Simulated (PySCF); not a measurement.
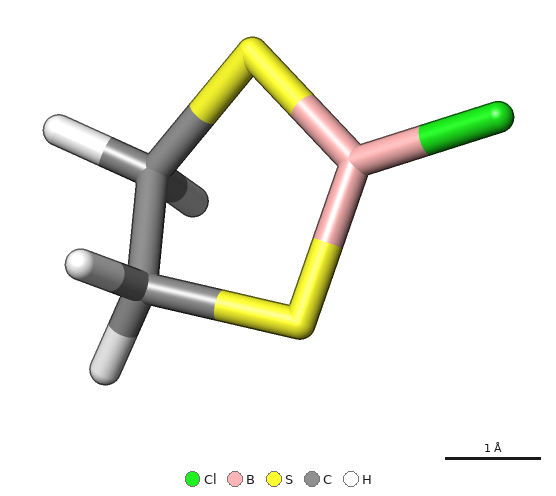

C2H4BClS2, before the relaxation. Style: stick. Shown at a tilt.

The start comes from GFN2-xTB. Its atoms were then displaced at random by about 0.01 Å.

All numbers below come from PySCF 2.14.0, density-fitted response routines, PBE0-D3(BJ)/def2-SVP geometry optimisation, gas phase.

```xyz
10

Cl    3.2601   -1.0411    0.6964
B     1.6312   -0.5162    0.3460
S     1.0344    1.1634    0.6595
C    -0.5053    0.9609   -0.2319
C    -1.0143   -0.4782   -0.1189
S     0.3990   -1.6143   -0.3668
H    -0.3433    1.2302   -1.2674
H    -1.2348    1.6607    0.2053
H    -1.7653   -0.7038   -0.8388
H    -1.4113   -0.6826    0.8956
```

What does the optimiser find from here?

Answer. S3 moves most after the best rigid fit: 0.033 Å. By element the largest moves are S 0.033 Å, H 0.023 Å, C 0.023 Å, B 0.012 Å, Cl 0.008 Å. Some distances before and after: S3–C4 1.791 → 1.830 Å, C5–H9 1.065 → 1.100 Å, C4–H7 1.082 → 1.101 Å, C4–C5 1.531 → 1.514 Å. The energy falls by 5.37 kJ/mol in 6 geometry steps. The run took 47 s on 1 thread of Arm Neoverse V1 (shared host).

The structure at the end:

```xyz
10

Cl    3.2540   -1.0358    0.6976
B     1.6192   -0.5150    0.3428
S     1.0552    1.1574    0.6849
C    -0.5178    0.9561   -0.2275
C    -0.9967   -0.4752   -0.1052
S     0.4024   -1.6208   -0.3852
H    -0.3353    1.2259   -1.2794
H    -1.2521    1.6606    0.1905
H    -1.7825   -0.7015   -0.8413
H    -1.3958   -0.6726    0.9017
```
